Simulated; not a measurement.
AlP: single-point calculation

- system: AlP (P6₃mc, 4 atoms in the cell)
- method: DFT, PBE, all-electron LAPW, scalar-relativistic, no spin polarisation

It belongs to a series of runs on one base structure; here: wurtzite relaxed under pressure, LAPW. Figures and captions count atoms from 1; the log counts them from 0 in places.

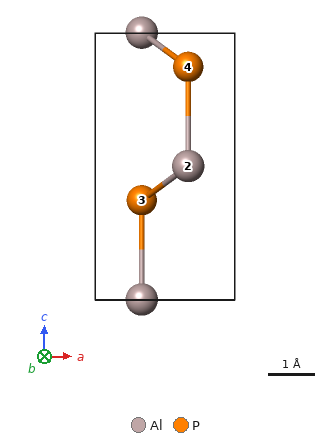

*The structure (ball-and-stick view of the cell of the calculation, along the b axis; atoms are numbered from 1 in the order of the input).*

Input:
```yaml
crystal:
  lattice:
    - [3.5175246727, 0.0, 0.0]
    - [-1.7587623364, 3.046265725, 0.0]
    - [0.0, 0.0, 5.8322555834]
  atoms:
    - { symbol: Al, position: [0.3333333333, 0.6666666667, 0.0021065002] }
    - { symbol: Al, position: [0.6666666667, 0.3333333333, 0.5021065002] }
    - { symbol: P, position: [0.3333333333, 0.6666666667, 0.3738934998] }
    - { symbol: P, position: [0.6666666667, 0.3333333333, 0.8738934998] }
kpoints:
  mp_grid: { grid: [10, 10, 6] }
scf:
  occupations: { method: fermi_dirac, width: 0.08 }
hamiltonian:
  xc: pbe
  pseudopotentials: { kind: all_electron, lapw: { basis_error: 0.0005 } }
output:
  forces: true
  stress: true
  eigenvalues: true
  populations: true
```

Launched with:
```bash
dft run input.yaml --threads 1 --pin off --max-ram 3584MiB --backend cpu --events-out ev --progress --plain --runs-dir out
```

The program's output:
```
Al: projections on atomic orbitals take those of the free atom 1s2 2s2 2p6 3s2 3p1, of charge +0.00 (hamiltonian.pseudopotentials.projection_atoms)
P: projections on atomic orbitals take those of the free atom 1s2 2s2 2p6 3s2 3p3, of charge +0.00 (hamiltonian.pseudopotentials.projection_atoms)
LAPW: plane waves up to 8.978 Å⁻¹, error target 5.0e-4 eV per atom; small_component_spin mean_spin; Al in spheres of 1.104 Å, 11 of its electrons in bands, Dirac shells []; P in spheres of 1.060 Å, 13 of its electrons in bands, Dirac shells [] (how accurate: hamiltonian.pseudopotentials.lapw.basis_error, Limitations)
Engine: dft, x86_64-unknown-linux-gnu
Pseudopotentials: kind: all_electron
Pseudopotential: Al, LAPW, valence charge 11, lapw/all_electron/scalar/gaussian/Al, Koelling and Harmon's equation, gaussian nucleus
Pseudopotential: P, LAPW, valence charge 13, lapw/all_electron/scalar/gaussian/P, Koelling and Harmon's equation, gaussian nucleus
Functional definition: PBE
  parameter kappa = 0.804
  parameter beta = 0.06672455060314922
  exchange = pbe_x(kappa = kappa, mu = beta*pi^2/3)
  correlation = pbe_c(beta = beta)
Crystal: 4 atoms, lattice volume = 62.494 Å³
Basis set: ecut = 307.09930615831627 eV, 749 PW (Γ), exchange–correlation at level 2
Bands: 29, of which v1, the nominal top of the filled ones, is band 24 counted from 1 (23 counted from 0)
Symmetry: 12 space group operations
Space group: P63mc (ITA 186), of the structure as read, at distance tolerance 4.0e-5 Å
k-points: 56 of 600 (time reversal used)
Non-local potential: Al, projectors of the file, none
Non-local potential: P, projectors of the file, none
Initial density: superposition of atomic densities (chi_scale 0.1, normalization cell, long waves kept (reshape's long-wave potential 0.00 eV rms))
Initial wavefunctions: plane waves of lowest kinetic energy (no species holds an atomic orbital)
Functional: x = pbe(κ = 0.804, μ = 0.2195149727645171), c = pbe(β = 0.06672455060314922)
iter 1 solved again at ethr=6.07e-3 eV; its pass at ethr=1.00e-1 eV (dr2=2.92e0 eV) is discarded
SCF iter   1: F=—  HF=-31834.209084 eV  |F-HF|=—  |Δ(HF+E_count)|=         —  Δρ=5.95e-2  dr2=2.92e0  ethr=6.07e-3  ⟨swp⟩=2.0  Hψ=11372  notcnv=0
preconditioner: auto → Resta (q_TF=auto, 2.611 Å⁻¹)  ε∞=4.4  [insulator: Δε(μ)=2.243 eV  Ē_g=10.222 eV  σ=0.080 eV  W_gap=1.00  n_scr=22 (ndim 8)  ℏωp=18.8 eV  f_vac=0.000  D(μ)=0.00/eV (n_scr^D=0)  ε∞_Penn≈4.4]
SCF iter   2: F=—  HF=-31833.531805 eV  |F-HF|=—  |Δ(HF+E_count)|=   6.77e-1  Δρ=3.31e-2  dr2=9.12e-1  ethr=6.07e-3  ⟨swp⟩=2.0  Hψ=4480  notcnv=0
iter 3 solved again at ethr=9.99e-5 eV; its pass at ethr=1.90e-3 eV (dr2=4.79e-2 eV) is discarded
SCF iter   3: F=—  HF=-31833.311614 eV  |F-HF|=—  |Δ(HF+E_count)|=   2.20e-1  Δρ=6.89e-3  dr2=4.73e-2  ethr=9.99e-5  ⟨swp⟩=2.0  Hψ=7898  notcnv=0
SCF iter   4: F=—  HF=-31833.312562 eV  |F-HF|=—  |Δ(HF+E_count)|=         —  Δρ=1.53e-3  dr2=1.60e-3  ethr=9.86e-5  ⟨swp⟩=2.1  Hψ=4461  notcnv=0
the basis was enlarged: its passes take 1.1 MiB over the memory plan, 1 of 1 planned eigensolver slots
SCF iter   5: F=—  HF=-31833.313347 eV  |F-HF|=—  |Δ(HF+E_count)|=   7.85e-4  Δρ=5.48e-4  dr2=1.92e-4  ethr=3.34e-6  ⟨swp⟩=3.0  Hψ=4536  notcnv=0
SCF iter   6: F=—  HF=-31833.313621 eV  |F-HF|=—  |Δ(HF+E_count)|=   2.74e-4  Δρ=9.51e-5  dr2=7.26e-6  ethr=4.00e-7  ⟨swp⟩=3.0  Hψ=4640  notcnv=0
SCF iter   7: F=—  HF=-31833.313624 eV  |F-HF|=—  |Δ(HF+E_count)|=   3.56e-6  Δρ=3.60e-5  dr2=8.43e-7  ethr=1.51e-8  ⟨swp⟩=3.0  Hψ=4651  notcnv=0
SCF iter   8: F=-31833.313626 eV  HF=-31833.313626 eV  |F-HF|=7.33e-8  |Δ(HF+E_count)|=   1.62e-6  Δρ=9.42e-6  dr2=4.98e-8  ethr=1.76e-9  ⟨swp⟩=3.0  Hψ=4621  notcnv=0
SCF 1 converged in 8 iterations: F = -31833.313626 eV  dr2 = 4.98e-8
SCF converged after 8 iterations
Free energy (F): -31833.313626 eV
Harris-Foulkes:  -31833.313626 eV  (|F-HF|=7.33e-8)
Internal energy: -31833.313620 eV  (E = F + TS)
E sigma→0 (E₀):  -31833.313623 eV
Entropy (-TS):   -0.000006 eV (-0.002 meV/atom)
Fermi energy:    10.426820 eV
--- Per-component energies (eV) ---
  E_band       = -2862.345389
  E_kinetic    = 31975.727930
  E_xc         = -2287.968197
  E_electrostatic = -61521.073352  (all electrons and nuclei)
  E_smearing   = -0.000006  (= −TS)
  E_closure    = 0.000000  (closes the sum)
  E_atoms      = -31814.814375  (free atoms, spherical and without spin; not in F)
  Σ components = -31833.313626   (vs F -31833.313626, Δ=0.00e0)
  Basis errors (estimates in eV, not in F): energy 2.3e-4 per atom: plane waves 2.2e-4 (1.3e-4 summed), levels above the bands 5.4e-26, relativity 8.6e-9, radial functions 1.7e-5, core shells 1.4e-13; eigenvalues (radial functions only) 9.6e-7; not estimated: angular momenta, meshes, grids; target (lapw.basis_error) 5.0e-4; muffin-tin radii Al 1.104 Å, P 1.060 Å
--- Forces (eV/Å), atoms counted from 1 ---
  atom   1  Al    -0.00000000    -0.00000000    -0.00073686
  atom   2  Al     0.00000000     0.00000000    -0.00073686
  atom   3  P     -0.00000000    -0.00000000     0.00071603
  atom   4  P      0.00000000     0.00000000     0.00071603
  max |Σ_I F_I| component: 4.17e-5 eV/Å
--- Stress (GPa, compression-positive) ---
       42.691004      -0.000000       0.000000
       -0.000000      42.691004       0.000000
        0.000000       0.000000      42.695957
  P = ⅓ Tr σ = 42.6927 GPa (426.927 kbar)
--- Band table (eV; the first three rows and the last of 56) ---
  k-point 0: bands = ["-156.9493", "-156.9493", "-107.3975", "-107.3975", "-107.3907", "-107.3907", "-107.3907", "-107.3907", "-92.3927", "-92.3926", "-53.8494", "-53.8478", "-53.8473", "-53.8473", "-53.8470", "-53.8470", "-3.7209", "-1.3437", "2.5774", "8.5933", "8.5933", "9.4202", "9.7351", "9.7351", "13.0551", "14.1803", "14.1803", "14.3770", "15.5927"]
  k-point 1: bands = ["-156.9493", "-156.9493", "-107.3975", "-107.3975", "-107.3907", "-107.3907", "-107.3907", "-107.3907", "-92.3927", "-92.3926", "-53.8492", "-53.8479", "-53.8472", "-53.8472", "-53.8470", "-53.8470", "-3.6203", "-1.6380", "3.0546", "8.6569", "8.6569", "8.7262", "9.6426", "9.6426", "13.1542", "14.1896", "14.1896", "14.5946", "15.6652"]
  k-point 2: bands = ["-156.9493", "-156.9493", "-107.3975", "-107.3975", "-107.3907", "-107.3907", "-107.3907", "-107.3907", "-92.3926", "-92.3926", "-53.8490", "-53.8482", "-53.8472", "-53.8472", "-53.8471", "-53.8471", "-3.3236", "-2.2450", "4.2020", "7.2687", "8.8382", "8.8382", "9.4037", "9.4037", "13.4408", "14.3111", "14.3111", "14.3600", "15.1299"]
  k-point 55: bands = ["-156.9493", "-156.9493", "-107.3975", "-107.3975", "-107.3907", "-107.3907", "-107.3907", "-107.3907", "-92.3925", "-92.3925", "-53.8488", "-53.8488", "-53.8480", "-53.8480", "-53.8478", "-53.8478", "-0.5625", "-0.5625", "3.4120", "3.4120", "5.1453", "5.1453", "8.0468", "8.0468", "12.9077", "12.9077", "14.3712", "14.3712", "16.9830"]
--- Löwdin populations: 4 sites ---
  site symbol       q [e]
     0     Al     12.5911
     1     Al     12.5911
     2      P     15.3401
     3      P     15.3401
  spilling = 0.002456 (of n_electrons = 56.000000)
```

File populations.tsv:
```
# site	symbol	l	j	q
# orbitals = lowdin
# n_electrons = 56.000000
# spilling = 0.002456
# projection_atom_Al: 1s2 2s2 2p6 3s2 3p1
# projection_atom_P: 1s2 2s2 2p6 3s2 3p3
0	Al	0_1S	-	1.999744
0	Al	0_2S	-	1.977394
0	Al	0_3S	-	0.771571
0	Al	1_2P	-	5.992569
0	Al	1_3P	-	1.849854
1	Al	0_1S	-	1.999744
1	Al	0_2S	-	1.977394
1	Al	0_3S	-	0.771571
1	Al	1_2P	-	5.992569
1	Al	1_3P	-	1.849854
2	P	0_1S	-	1.999653
2	P	0_2S	-	1.975293
2	P	0_3S	-	1.274821
2	P	1_2P	-	5.995990
2	P	1_3P	-	4.094353
3	P	0_1S	-	1.999653
3	P	0_2S	-	1.975293
3	P	0_3S	-	1.274821
3	P	1_2P	-	5.995990
3	P	1_3P	-	4.094353
```

Summary:

| quantity | value |
| --- | --- |
| outcome | converged |
| space group (tolerance 0.01 Å) | P6₃mc (186) |
| electrons in bands (core shells apart) | 48 |
| free energy | −31833.3136 eV |
| Fermi energy | 10.427 eV |
| pressure | 42.69 GPa |
| largest force (length of the vector) | 0.001 eV/Å |
| hardware | 1 thread of Intel Xeon (Granite Rapids), 64 GiB of memory available, shared host |
| wall time | 22 s |
| peak memory | 0.46 GiB |

Notes:

The cell is under a pressure of 43 GPa at this level, so it is not at its equilibrium volume.
